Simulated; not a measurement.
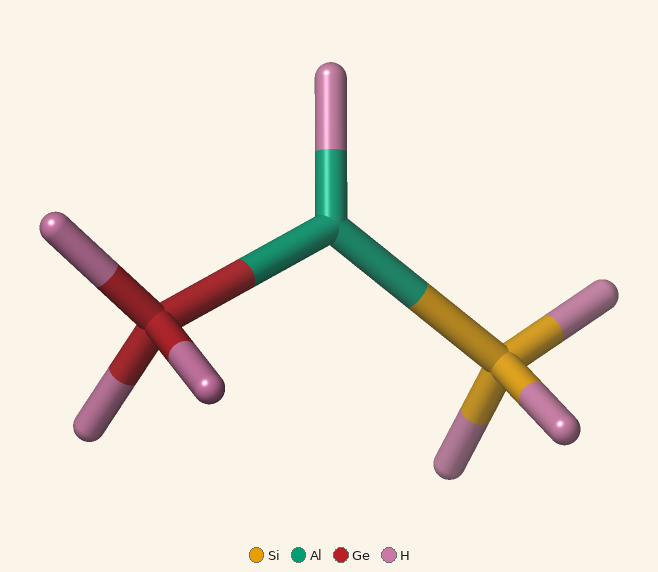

The structure as it stands in the input.

Input:

```yaml
crystal:
  periodic: [false, false, false]
  atoms:
    - {symbol: Si, position_ang: [-1.514184, 1.190980, -0.917180]}
    - {symbol: Al, position_ang: [0.727288, 0.203162, -0.719107]}
    - {symbol: Ge, position_ang: [1.204140, -1.277142, 1.213656]}
    - {symbol: H, position_ang: [-2.548729, 0.116587, -0.962324]}
    - {symbol: H, position_ang: [-1.695324, 2.045572, -2.123960]}
    - {symbol: H, position_ang: [-1.812700, 2.029146, 0.280891]}
    - {symbol: H, position_ang: [1.858640, 0.498392, -1.796917]}
    - {symbol: H, position_ang: [0.237857, -2.480190, 1.240653]}
    - {symbol: H, position_ang: [0.990961, -0.530166, 2.547248]}
    - {symbol: H, position_ang: [2.635149, -1.847340, 1.240141]}
basis:
  gaussian: {orbitals: "6-31G*"}
hamiltonian: {xc: {name: PBE}}
md: {timestep: 0.5 fs, n_steps: 50, ensemble: nve, temperature: 700, initial_velocities: maxwell_boltzmann, seed: 889}
```

Command:

```sh
dft run in.yaml --threads 2 --pin off --events-out ev --progress --plain --max-ram 4352MiB
```

Result (its end):

```
mean field -71080.39439290 eV, -2612.1563139172 hartree, gradient 2.1e-5 eV, S^2 0.000000; 0 other end points of the search recorded, 0 dependent functions left out
the calculation of the forces begins
reference -71080.39444637 eV, -2612.1563158822 hartree; 33, 33 occupied and 54, 54 virtual orbitals, 1089 factors
md step    49: t =    24.50 fs  T =   311.6 K  F+E_penalty+E_count = -71080.39439290 eV  E_kin = 0.322260 eV  conserved = -71080.07213243 eV  (26 SCF iters)
these checks for a lower state are left out or cut short: starts, cluster_reference, orbital_swaps, neighbouring_geometries, increment
1089 factors; their error is unknown
mean field -71080.41518427 eV, -2612.1570779860 hartree, gradient 1.9e-5 eV, S^2 0.000000; 0 other end points of the search recorded, 0 dependent functions left out
the calculation of the forces begins
reference -71080.41523776 eV, -2612.1570799516 hartree; 33, 33 occupied and 54, 54 virtual orbitals, 1089 factors
1089 factors; their error is unknown
mean field -71080.41518427 eV, -2612.1570779860 hartree, gradient 1.9e-5 eV, S^2 0.000000; 1 other end points of the search recorded, 0 dependent functions left out
the calculation of the forces begins
reference -71080.41523776 eV, -2612.1570799516 hartree; 33, 33 occupied and 54, 54 virtual orbitals, 1089 factors
md step    50: t =    25.00 fs  T =   331.5 K  F+E_penalty+E_count = -71080.41518427 eV  E_kin = 0.342831 eV  conserved = -71080.07235344 eV  (24 SCF iters)
Total energy: -71080.41523776 eV, -2612.1570799516 hartree
Atom 0 at    -1.595803     1.279073    -0.988885 Å, force    -0.076779    -0.293980     0.289371 eV/Å
Atom 1 at     0.692287     0.294689    -0.788537 Å, force    -0.192080    -0.848266     0.863287 eV/Å
Atom 2 at     1.265765    -1.335629     1.276211 Å, force    -1.061671     0.696836    -0.037551 eV/Å
Atom 3 at    -2.454860     0.077766    -1.359739 Å, force     0.157975     0.116236     0.009985 eV/Å
Atom 4 at    -1.660020     2.186318    -2.190450 Å, force    -0.080357     0.132689     0.175041 eV/Å
Atom 5 at    -2.290880     1.850538     0.246884 Å, force     0.282085     0.030376    -0.408960 eV/Å
Atom 6 at     1.426723     0.094740    -2.185230 Å, force     0.260488     0.094432    -0.179433 eV/Å
Atom 7 at    -0.101265    -2.211786     1.192516 Å, force     0.792472     0.087619    -0.038656 eV/Å
Atom 8 at     0.948863    -0.609379     2.687169 Å, force     0.430005    -0.314058    -0.615443 eV/Å
Atom 9 at     2.567932    -2.246399     1.383573 Å, force    -0.512138     0.298117    -0.057641 eV/Å
Dipole moment:     0.144983     0.187776    -0.056062 e Å
```

The run converged.

The run behind this (10 atoms in its input) took 2.6 min of wall time on 2 threads of Intel Xeon at 2.5 GHz. The host was shared, and the program was a development build.
